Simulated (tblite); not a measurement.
Run report: C₅H₇ (charge −1), frequency calculation

- system: C₅H₇, charge −1
- method: GFN2-xTB harmonic vibrations, gas phase (tblite 0.8.0)

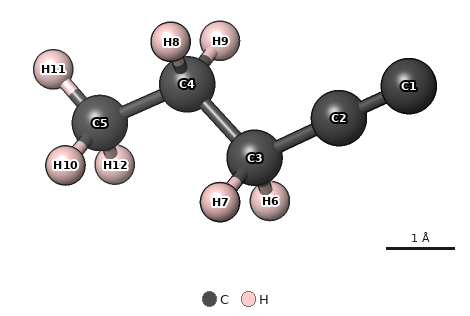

**Figure 1.** The input geometry (ball-and-stick view, seen at a tilt; atoms are numbered from 1 in the order of the input).

Input file:
```
{"job": {"kind": "ir", "xc": "GFN2-xTB", "basis": "xTB"}, "charge": -1, "multiplicity": 1}
C      3.061741     0.069233    -0.353397
C      1.862475    -0.190306    -0.412441
C      0.409436    -0.511522    -0.495154
C     -0.435632     0.410552     0.397248
C     -1.932446     0.103193     0.334267
H      0.038401    -0.415515    -1.537592
H      0.212074    -1.561011    -0.189299
H     -0.091149     0.315011     1.433023
H     -0.267070     1.449885     0.093736
H     -2.124046    -0.922155     0.654122
H     -2.508588     0.773558     0.977420
H     -2.300930     0.211955    -0.686870
```

The first line tells a small driver script what to run in tblite; the rest is the geometry in Å.

Command:
```bash
OMP_NUM_THREADS=1 python <driver script> task.json out
```

Output:
```
mode    cm-1     km/mol
  1      94.5      3.85
  2     160.4      7.47
  3     222.2      0.05
  4     337.2      1.03
  5     355.6      0.12
  6     468.1      0.68
  7     767.1      2.90
  8     869.9      6.36
  9     883.7      1.02
 10     929.7      8.49
 11    1050.8      6.29
 12    1056.8      0.15
 13    1085.5      0.50
 14    1228.6      0.03
 15    1265.0     32.12
 16    1280.0      9.47
 17    1332.3      4.82
 18    1400.3      1.70
 19    1497.1     20.13
 20    1506.0      2.15
 21    1517.5      0.10
 22    1520.2      0.22
 23    2062.9     10.58
 24    2679.1    239.96
 25    2735.5    230.54
 26    2921.2     92.11
 27    2938.8     44.28
 28    2950.6    166.17
 29    2983.3    113.78
 30    2993.9     66.42
ZPE 257.760  H(298)-E 276.325  G(298)-E 181.772 kJ/mol  S 317.13 J/(mol K)
```

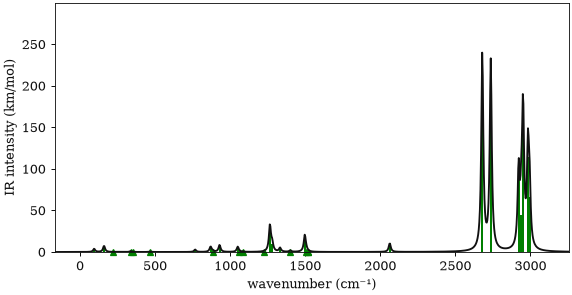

**Figure 2.** Harmonic infrared spectrum, unscaled: sticks (degenerate modes added up, dark ones marked on the axis) with a Lorentzian envelope of 16 cm⁻¹ full width, scaled to the tallest stick. 30 modes from 94 to 2994 cm⁻¹, none imaginary. The strongest line is at 2679 cm⁻¹ (240 km/mol).

Summary:

| quantity | value |
| --- | --- |
| outcome | converged |
| total energy | −389.1985 eV |
| zero-point energy | 61.6060 kcal/mol |
| hardware | 1 CPU thread, shared host |
| peak memory | 0.35 GiB |

The GFN2-xTB harmonic vibrations run behind this (12 atoms in its input) took 0.21 s of wall time on one thread of AMD EPYC 9R45. The machine was shared, so the time is rough.
